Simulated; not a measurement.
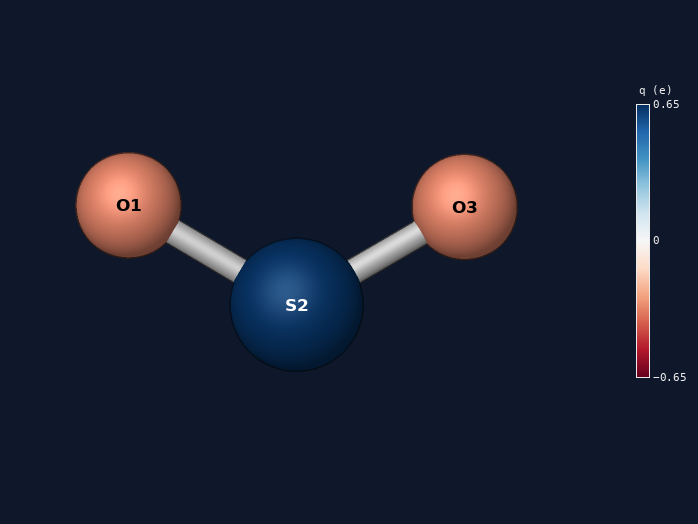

Atoms are coloured by their Mulliken charges. The computed structure is the end point of a PBE0-D4/def2-TZVP optimisation. No frequency run is at hand to confirm it as a minimum. Method: RKS PBE0-D4/def2-TZVP.

List the Mulliken charges.

```json
{"atom": "O1", "value (e)": "−0.32"}
{"atom": "S2", "value (e)": "0.64"}
{"atom": "O3", "value (e)": "−0.32"}
```

Mulliken values depend strongly on the basis set and can even reverse the polarity of a bond.

The PBE0-D4/def2-TZVP relaxation behind this (3 atoms in its input) took 1.8 s on 4 threads of Intel Xeon 6975P-C. The host was shared with other jobs. The program was a development build.
